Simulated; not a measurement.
# VSi2P4 monolayer in a perpendicular field, part 2 of 4

What dipole does a perpendicular field induce in the VSi2P4 monolayer, and does the gap follow? A positive field points along +c.

Plane-wave DFT, RPBE+U-D3(BJ), built-in PAW.

So far. Step 2 (Relaxing the slab): The lattice constant a goes from 3.480 to 3.280 Å.

## 3. Single point, field 0

A sawtooth potential applies the field, turning back in the middle of the vacuum. With the dipole correction the typed value is the field outside the slab. The induced dipole is small, so the SCF threshold is tight.

The cell differs from the one that the last finished run ended in (c 40.264 → 27.258 Å).

Contents of input.yaml:

```yaml
crystal:
  lattice:
    - [3.2796639514, 0.0, 0.0]
    - [-1.6398319757, 2.8402722978, 0.0]
    - [0.0, 0.0, 27.2577016229]
  atoms:
    - { symbol: P, position: [0.0, 0.0, 0.3301819106] }
    - { symbol: Si, position: [0.3333333333, 0.6666666667, 0.370003839], spin: 0.01 }
    - { symbol: P, position: [0.3333333333, 0.6666666667, 0.4499694411], spin: -0.08 }
    - { symbol: V, position: [0.0, 0.0, 0.5], spin: 0.94 }
    - { symbol: P, position: [0.3333333333, 0.6666666667, 0.5500305589], spin: -0.08 }
    - { symbol: Si, position: [0.3333333333, 0.6666666667, 0.629996161], spin: 0.01 }
    - { symbol: P, position: [0.0, 0.0, 0.6698180894] }
magnetization:
  spin_polarized: true
kpoints:
  mp_grid: { grid: [18, 18, 1] }
  band_path:
    path: [[0, 0, 0], [0.5, 0, 0], [0.33333333, 0.33333333, 0], [0, 0, 0]]
    npoints: 16
hamiltonian:
  xc: rpbe
  dispersion: d3bj
  hubbard: { sites: [{ species: V, l: d, u_eff: 3.0 }] }
scf:
  occupations: { method: fermi_dirac, width: 0.05 }
  convergence: { dr2_threshold: 1.0e-10 }
efield:
  axis: 3
  dipole_correction: true
  ramp_position: 0.97
  ramp_width: 0.06
  amplitude: 0
output:
  dos: { projected: true, e_range: [-6, 5] }
  bader: true
  write_potential: true
  write_density: true
  volumetric_format: npy
  elf: true
```

The run is started by

```bash
$ dft run input.yaml --threads 4 --pin off --max-ram 6144MiB --backend cpu --events-out ev --progress --plain --runs-dir out
```

Numbers of over 12 decimals in the logs are rounded to 6 here.

What it wrote:

```text
[...]
Crystal: 7 atoms, lattice volume = 253.909 Å³
Basis set: ecut = 420 eV, 5059 PW (Γ)
Bands: 29, of which v1, the nominal top of the filled ones, is band 21 counted from 1 (20 counted from 0)
Symmetry: 6 space group operations
k-points: 37 of 324 (time reversal used)
[...]
Starting moments: Σ|m| = 1.12 μB on 5 of 7 sites
[...]
SCF iter   1: F=—  HF=-7240.920548 eV  |F-HF|=—  |Δ(HF+E_count)|=         —  Δρ=1.94e-2 (↑1.94e-2 ↓1.84e-2)  dr2=6.20e0  dr2_m=3.68e-2  M=0.824 μB ∫|m|=1.122 μB  β_m=1.00  ethr=3.10e-3  p=0.000 e·Å  D=2.25e-14 V/Å  ΔV_dip=-0.00 eV  dr2_dipole=2.10e-8  V_vac-E_F(+/−)=7.54/7.54 eV  ⟨swp⟩=12.6  Hψ=15880  notcnv=0  defer=2
efield: sawtooth ramp at fractional position 0.9700 (set: `efield.ramp_position`, or a place that a band, a saddle search or an elastic batch's reference lends), width 0.0600; the density the first Hamiltonian is built on has a dipole p = 0.000 e·Å; the dipole correction subtracts the counter field D = 2.25e-14 V/Å, which shifts the + side's vacuum level by -0.00 eV against the − side's; the planar-averaged density in the ramp window peaks in size at 4.5e-7 e/Å³
[...]
SCF iter   2: F=—  HF=-7240.570729 eV  |F-HF|=—  |Δ(HF+E_count)|=   3.50e-1  Δρ=1.37e-2 (↑1.37e-2 ↓1.32e-2)  dr2=5.16e0  dr2_m=1.07e-2  M=0.890 μB ∫|m|=1.284 μB  β_m=1.00  ethr=3.10e-3  p=-0.000 e·Å  D=-3.31e-8 V/Å  ΔV_dip=0.00 eV  dr2_dipole=1.18e-10  V_vac-E_F(+/−)=7.49/7.49 eV  ⟨swp⟩=2.2  Hψ=3653  notcnv=0  defer=172  κ⁻¹=1.0e0(r=1)
[...]
SCF iter   9: F=—  HF=-7239.979341 eV  |F-HF|=—  |Δ(HF+E_count)|=   8.54e-3  Δρ=6.02e-4 (↑6.02e-4 ↓5.01e-4)  dr2=2.34e-2  dr2_m=2.28e-5  M=0.998 μB ∫|m|=1.469 μB  β_m=1.20  ethr=8.01e-6  p=-0.009 e·Å  D=-6.60e-3 V/Å  ΔV_dip=0.18 eV  dr2_dipole=7.84e-3  V_vac-E_F(+/−)=5.19/5.01 eV  ⟨swp⟩=2.3  Hψ=3330  notcnv=0  defer=179  κ⁻¹=1.0e0(r=1)
density mixer auto → broyden: gapped, with few screened modes (density of states about μ 0.35 of a free-electron gas's, 16 screened modes)
SCF iter  10: F=—  HF=-7239.979105 eV  |F-HF|=—  |Δ(HF+E_count)|=   2.36e-4  Δρ=3.56e-4 (↑3.56e-4 ↓2.60e-4)  dr2=6.31e-3  dr2_m=2.92e-5  M=0.999 μB ∫|m|=1.475 μB  β_m=1.20  ethr=8.01e-6  p=0.005 e·Å  D=3.88e-3 V/Å  ΔV_dip=-0.11 eV  dr2_dipole=2.83e-3  V_vac-E_F(+/−)=5.11/5.21 eV  ⟨swp⟩=2.5  Hψ=3291  notcnv=0  defer=166  κ⁻¹=1.8e-2(r=2)
[...]
SCF iter  32: F=-7239.986386 eV  HF=-7239.986386 eV  |F-HF|=4.27e-11  |Δ(HF+E_count)|=  8.37e-11  Δρ=6.05e-8 (↑6.05e-8 ↓3.47e-8)  dr2=1.79e-11  dr2_m=8.32e-13  M=1.002 μB ∫|m|=1.497 μB  ethr=1.00e-12  p=-0.000 e·Å  D=-9.80e-8 V/Å  ΔV_dip=0.00 eV  dr2_dipole=1.72e-12  V_vac-E_F(+/−)=5.14/5.14 eV  ⟨swp⟩=2.0  Hψ=3922  notcnv=0
SCF 1 converged in 32 iterations: F = -7239.986386 eV  dr2 = 1.79e-11
[...]
this state was not tested for a lower state beside it, because the mixer in use, unlike msr1, does not test its closes by its own steps (another_mixer; see scf.mixing.algorithm and scf.lower_state_search)
NSCF: frozen V_eff on 49 k-points
efield: sawtooth ramp at fractional position 0.9700 (kept from the solve that this one continues, or follows in the run), width 0.0600; the density the first Hamiltonian is built on has a dipole p = -0.000 e·Å; the dipole correction subtracts the counter field D = -9.80e-8 V/Å, which shifts the + side's vacuum level by +0.00 eV against the − side's; the planar-averaged density in the ramp window peaks in size at 9.1e-7 e/Å³
SCF converged after 32 iterations
Magnetization: 1.0023 μB (21.0012 up, 19.9988 down)
Absolute magnetization: 1.4983 μB (∫|ρ↑−ρ↓|, with the PAW one-centre terms)
[...]
Per-site moments (μB) at R_I (Å): [(-0.00205971, 0.900310), (0.0084041, 0.899117), (-0.074830, 0.899117), (0.940263, 0.962560), (-0.074830, 0.899117), (0.00840411, 0.899117), (-0.0020597, 0.900310)]
Free energy (F): -7239.986386 eV
[...]
Internal energy: -7239.985269 eV  (E = F + TS)
E sigma→0 (E₀):  -7239.985827 eV
Entropy (-TS):   -0.001118 eV (-0.160 meV/atom)
Fermi energy:    1.349493 eV
Dipole field:    D = 0.000001 V/Å  (p = 0.000002 e·Å, saw-weighted, corrected)
Work function:   Φ+ = 5.1409 eV   Φ− = 5.1410 eV
Levels:          The Fermi level and band energies are counted from a zero that moves with the ramp; work functions are not
[...]
--- Band table (eV; the first three rows and the last of 74) ---
  k-point 0 ↑: bands = [... 17 lower, 1.1229, 1.1229, 1.1661, 1.1661, 4.3520, 4.3520, 4.5487, 4.5487, ... 4 higher]
  k-point 1 ↑: bands = [... 17 lower, 0.8092, 0.8616, 1.0052, 1.0562, 4.1827, 4.3298, 4.4189, 4.5298, ... 4 higher]
  k-point 2 ↑: bands = [... 17 lower, 0.5276, 0.6055, 0.7102, 0.7858, 3.8192, 3.8560, 4.3971, 4.5639, ... 4 higher]
  k-point 36 ↓: bands = [... 17 lower, -1.6296, -0.3117, 0.2581, 2.5587, 2.6879, 3.6283, 3.7021, 4.3294, ... 4 higher]
Occupation matrices written to <dir>
--- Bader charges: 7 sites ---
  site symbol  charge [e]  shift [e]    m [muB]
     0      P     -1.6044     0.0205    -0.0013
     1     Si      2.1818     0.0264     0.0095
     2      P     -1.1844     0.0077    -0.0497
     3      V      1.2142     0.0034     1.0854
     4      P     -1.1844     0.0077    -0.0497
     5     Si      2.1818     0.0264     0.0095
     6      P     -1.6044     0.0205    -0.0013
  estimated error of the sums over rays = 5.7e-4 e
```

Elapsed: 2.8 min, on 4 threads of Arm Neoverse N1, shared host; peak memory 1 GiB; 8 min of CPU time.

In the SCF lines HF is the Harris–Foulkes energy and dr2 the Hartree energy of the density residual, in eV; the loop may stop once dr2 is under the threshold and the program's other checks hold. Hψ counts applications of the Hamiltonian.

Numbers from this step:

```
energy at zero smearing           : -7239.9858 eV
total moment                      : 1.002 μB
site moments                      : -0.002060, 0.008404, -0.07483, 0.9403, -0.07483, 0.008404, -0.002060 μB
dipole along the normal           : 2.06e-6 e·Å
gap along the path                : 0.1259 eV
ionisation energy, upper face     : 5.206 eV
electron affinity, upper face     : 5.080 eV
gap, the smaller of path and mesh : 0.1259 eV
```

Running mean over a fixed 2.7 Å (it still follows the layers) of the planar mean; the ramp of the sawtooth is left out. Electron's electrostatic potential energy less the Fermi level against z:

| z (Å) | electron's electrostatic potential energy less the Fermi level (eV) |
| --- | --- |
| 4 | 5.14 |
| 6 | 5.09 |
| 8 | -1.28 |
| 10 | -8.44 |
| 12 | -5.83 |
| 14 | -9.04 |
| 16 | -6.25 |
| 18 | -8.54 |
| 20 | 3.29 |
| 22 | 5.14 |
| 24 | 5.14 |

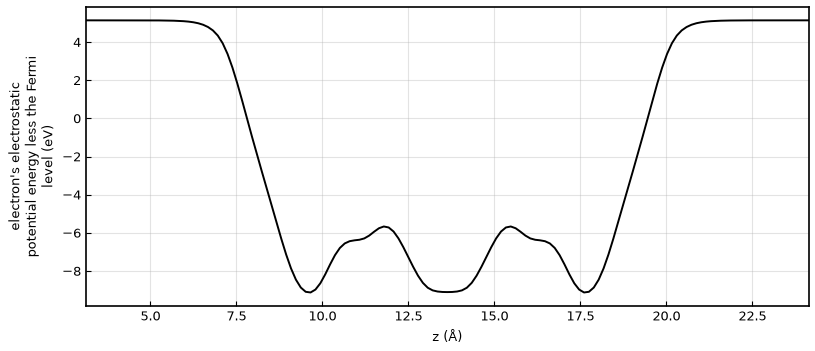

Electron's electrostatic potential energy less the Fermi level, plotted against z.

The density of states has structure finer than the step of the table below, so its rows give means over 0.5 eV, whole bins alone (the curve runs from -6 to 2.05 eV). Peaks (eV: height): total -5.42: 7.26, -4.43: 5.40, -3.02: 6.33, -2.20: 6.36, -1.75: 9.89, -1.59: 10.6, 1.17: 5.31; up -5.42: 4.49, -2.20: 3.44, -1.97: 4.12, -1.75: 6.40, -1.59: 6.81, -0.68: 3.44, 1.14: 4.06; down -5.34: 3.47, -3.96: 3.65, -3.02: 3.54, -1.73: 3.73, -1.56: 5.38, -1.23: 3.62, 1.28: 3.34.

Density of states against energy, zero at the Fermi level of the run, which the smearing sets inside the gap; means over each step; values in states/eV a cell:

| energy (eV) | total | up | down |
| --- | --- | --- | --- |
| -5.5 | 3.74 | 2.02 | 1.72 |
| -5.0 | 2.85 | 1.38 | 1.47 |
| -4.5 | 3.47 | 1.78 | 1.70 |
| -4.0 | 2.66 | 1.27 | 1.39 |
| -3.5 | 3.02 | 1.71 | 1.31 |
| -3.0 | 4.43 | 2.21 | 2.22 |
| -2.5 | 5.06 | 2.62 | 2.44 |
| -2.0 | 5.30 | 3.21 | 2.09 |
| -1.5 | 6.49 | 3.09 | 3.39 |
| -1.0 | 4.09 | 2.23 | 1.87 |
| -0.5 | 2.01 | 1.08 | 0.931 |
| 0.0 | 0.180 | 0.0590 | 0.121 |
| 0.5 | 0.949 | 0.352 | 0.596 |
| 1.0 | 2.99 | 1.80 | 1.19 |
| 1.5 | 1.75 | 1.27 | 0.473 |

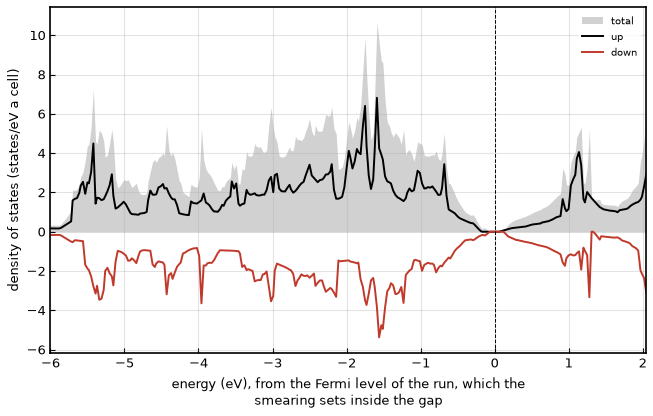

Density of states, plotted against energy. Down spins are drawn negative.

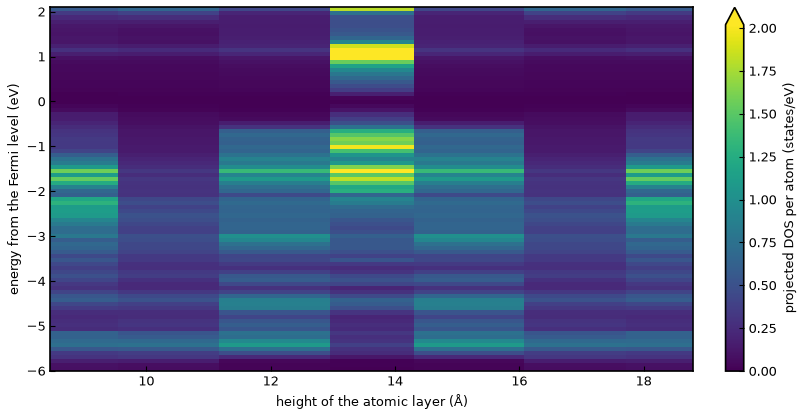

Projected DOS per atom over height of the atomic layer and energy from the Fermi level. Layers: P Si P V P Si P from below.

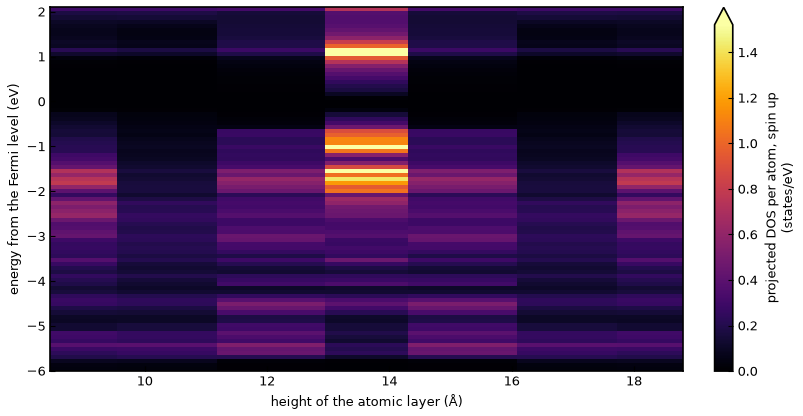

Projected DOS per atom, spin up over height of the atomic layer and energy from the Fermi level. Layers: P Si P V P Si P from below.

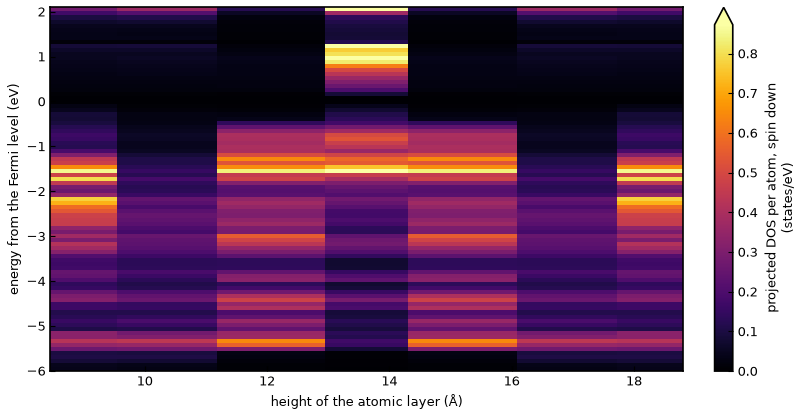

Projected DOS per atom, spin down over height of the atomic layer and energy from the Fermi level. Layers: P Si P V P Si P from below.

Deep bands are left out, so band numbers here count from the lowest band kept and differ from the log's. Electronic bands along the path, in eV, zero at the Fermi level of the run, which the smearing sets inside the gap; # counts the bands kept:

| point | up #10 | up #12 | up #13 | up #14 | down #9 | down #11 | down #12 | down #13 |
| --- | --- | --- | --- | --- | --- | --- | --- | --- |
| Γ | -0.23 | -0.18 | -0.18 | 3.00 | -0.20 | -0.07 | -0.07 | 1.19 |
| M | -1.95 | -1.58 | -0.63 | 0.93 | -2.13 | -1.64 | -0.42 | 0.12 |
| K | -3.13 | -1.10 | -0.17 | 0.06 | -3.15 | -1.66 | -1.09 | 1.21 |
| Γ | -0.23 | -0.18 | -0.18 | 3.00 | -0.20 | -0.07 | -0.07 | 1.19 |

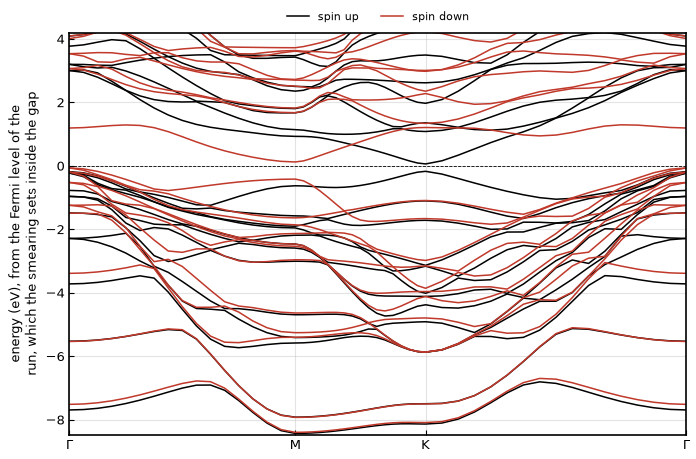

Electronic bands along the path; the two colours are the two spins.

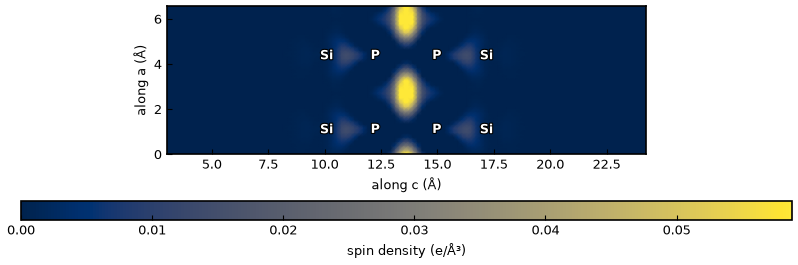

Spin density in the ca plane at fractional y = 0.667, with atoms of Si and P within 0.2 Å of it. The far vacuum is left out of the map.

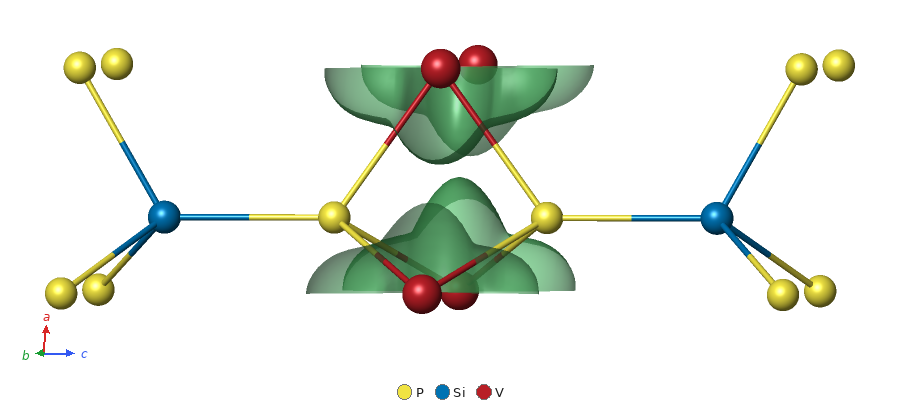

Surface of spin density = 0.033 e/Å³, which holds about 70 % of the integral of its size. Bonds to atoms that aren't drawn are left out.

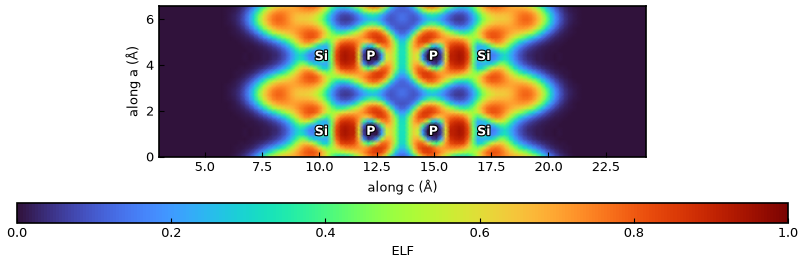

ELF in the ca plane at fractional y = 0.667, with atoms of Si and P within 0.2 Å of it. It is the smooth field of the valence electrons, not physical close to the nuclei. The far vacuum is left out of the map.

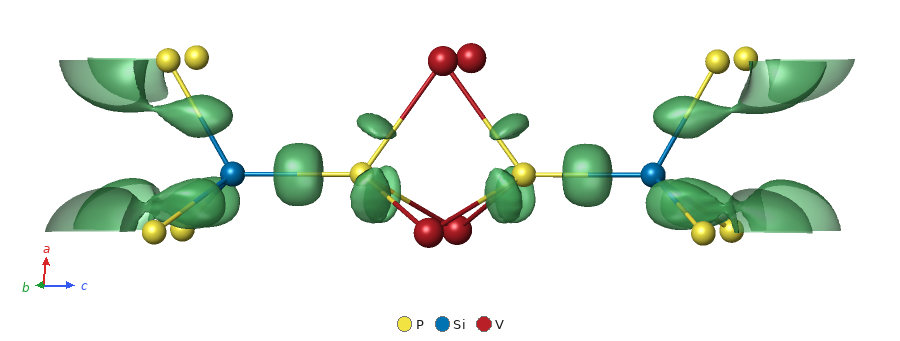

Surface of ELF = 0.85. Bonds to atoms that aren't drawn are left out.

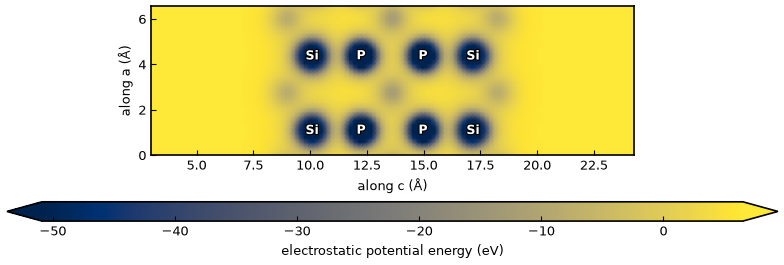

Electrostatic potential energy in the ca plane at fractional y = 0.667, with atoms of Si and P within 0.2 Å of it. With pseudopotentials it is smooth inside the atoms' cores, unlike the true potential. The far vacuum is left out of the map.

The gap is 0.13 eV, with the valence edge 5.21 eV and the conduction edge 5.08 eV under the upper vacuum level.

## 4. Single point, field 0.05 V/Å

Edit input.yaml of step 3 so:

```diff
@@ -32,6 +32,4 @@
   ramp_width: 0.06
-  amplitude: 0
+  amplitude: 0.05
 output:
-  dos: { projected: true, e_range: [-6, 5] }
-  bader: true
   write_potential: true
@@ -39,2 +37 @@
   volumetric_format: npy
-  elf: true
```

What it wrote:

```text
[...]
Crystal: 7 atoms, lattice volume = 253.909 Å³
Basis set: ecut = 420 eV, 5059 PW (Γ)
Bands: 29, of which v1, the nominal top of the filled ones, is band 21 counted from 1 (20 counted from 0)
Symmetry: 6 space group operations
k-points: 37 of 324 (time reversal used)
[...]
Starting moments: Σ|m| = 1.12 μB on 5 of 7 sites
[...]
k-point 1 ↑: bands = [... 17 lower, 0.8076, 0.8632, 1.0030, 1.0582, 4.1823, 4.3299, 4.4187, 4.5298, ... 4 higher]
  k-point 2 ↑: bands = [... 17 lower, 0.5273, 0.6057, 0.7088, 0.7871, 3.8181, 3.8568, 4.3970, 4.5639, ... 4 higher]
  k-point 36 ↓: bands = [... 17 lower, -1.6296, -0.3120, 0.2582, 2.5584, 2.6881, 3.6282, 3.7021, 4.3293, ... 4 higher]
Occupation matrices written to <dir>
[key lines of the parts left out:]
SCF converged after 33 iterations
Magnetization: 1.0023 μB (21.0012 up, 19.9988 down)
Free energy (F): -7239.987109 eV
Fermi energy:    1.349644 eV
Dipole field:    D = 0.020603 V/Å  (p = 0.028910 e·Å, saw-weighted, corrected)
```

It took 2.1 min on 4 threads; peak memory 1.1 GiB; 6 min of CPU time.

The dipole is 0.0289 e·Å, and the gap 0.125 eV.

## 5. Atoms held, field -0.05 V/Å

Edit input.yaml of step 4 so:

```diff
@@ -32,3 +32,3 @@
   ramp_width: 0.06
-  amplitude: 0.05
+  amplitude: -0.05
 output:
```

What it wrote:

```text
[...]
Crystal: 7 atoms, lattice volume = 253.909 Å³
Basis set: ecut = 420 eV, 5059 PW (Γ)
Bands: 29, of which v1, the nominal top of the filled ones, is band 21 counted from 1 (20 counted from 0)
Symmetry: 6 space group operations
k-points: 37 of 324 (time reversal used)
[...]
Starting moments: Σ|m| = 1.12 μB on 5 of 7 sites
[...]
k-point 1 ↑: bands = [... 17 lower, 0.8076, 0.8632, 1.0030, 1.0582, 4.1823, 4.3299, 4.4187, 4.5298, ... 4 higher]
  k-point 2 ↑: bands = [... 17 lower, 0.5273, 0.6057, 0.7088, 0.7871, 3.8181, 3.8568, 4.3970, 4.5639, ... 4 higher]
  k-point 36 ↓: bands = [... 17 lower, -1.6296, -0.3120, 0.2582, 2.5584, 2.6881, 3.6282, 3.7021, 4.3293, ... 4 higher]
Occupation matrices written to <dir>
[key lines of the parts left out:]
SCF converged after 32 iterations
Magnetization: 1.0023 μB (21.0012 up, 19.9988 down)
Free energy (F): -7239.987109 eV
Fermi energy:    1.349645 eV
Dipole field:    D = -0.020603 V/Å  (p = -0.028910 e·Å, saw-weighted, corrected)
```

The job ended after 1.8 min (4 threads; peak memory 1.1 GiB; 6 min of CPU time).

The dipole is -0.0289 e·Å, and the gap 0.125 eV.

(Part 2 of 4 ends here.)

[Logs are printed without paths, hosts, clocks, repeated set-up lines and the standing remarks that a program may print on its own settings, such as how far it seeks lower states.]

[Hosts, paths, dates, database ids (printed as entryN), source tags and the programs' standing remarks are cut or masked in the printed files.]

[Maps of the electrostatic potential energy from the program leave out the sawtooth potential of an applied field or a dipole correction, so their vacuum need not be flat; planar profiles and work functions include it.]
